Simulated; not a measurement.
# Electron bands of puckered GeSe 3 layers in an electric field

Puckered GeSe 3 layers; a = 4.333 Å and b = 3.924 Å in the plane. Computed with PBE (a plane-wave cutoff of 420 eV and 10 × 12 × 1 k-points). The field stands at right angles to the layer. Each panel has its zero at its own valence-band top.

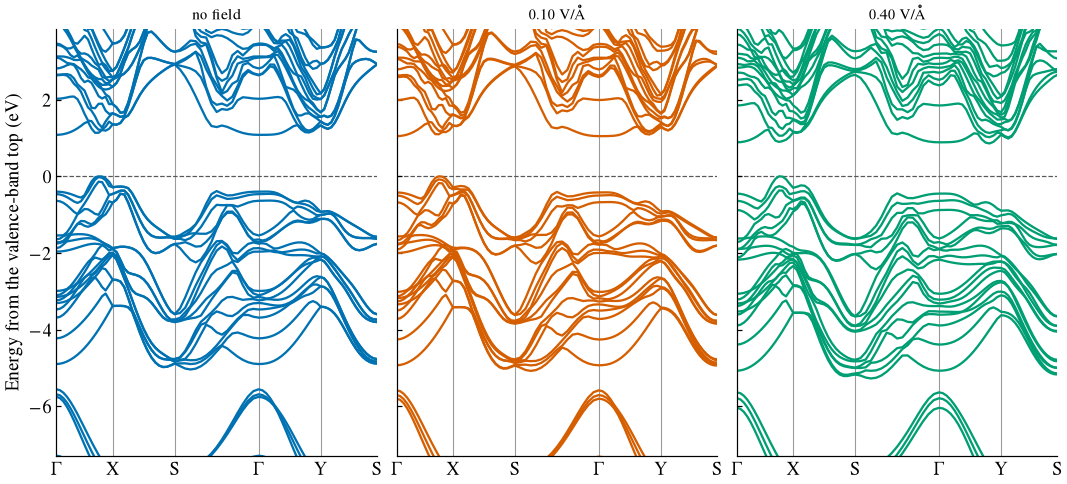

| field | gap on the path (eV) | smallest vertical gap (eV) | valence top | conduction bottom |
| --- | --- | --- | --- | --- |
| no field | 1.08 | 1.14 | between X and Γ (about 25 % of the way from X) | Γ |
| 0.10 V/Å | 1.05 | 1.10 | between X and Γ (about 25 % of the way from X) | Γ |
| 0.40 V/Å | 0.86 | 0.90 | between X and Γ (about 25 % of the way from X) | between Y and Γ (about 19 % of the way from Y) |

The gap on this path is largest with no field, 1.08 eV, and smallest with 0.40 V/Å, 0.86 eV. Gaps from PBE tend to fall short of measured ones, often by a third or more. Spin–orbit coupling isn't included.

What the underlying runs cost (PBE-D3(BJ), GeSe, 12 atoms, k-mesh 10×12×1, cutoff 420 eV), all on 4 threads of Intel Xeon Platinum 8259CL at 2.50GHz (Skylake/Cascade Lake), shared host:

| run | runs | wall time |
| --- | --- | --- |
| SCF, bands and DOS | 1 | 2.7 min |
| SCF and bands | 2 | 3 min each |
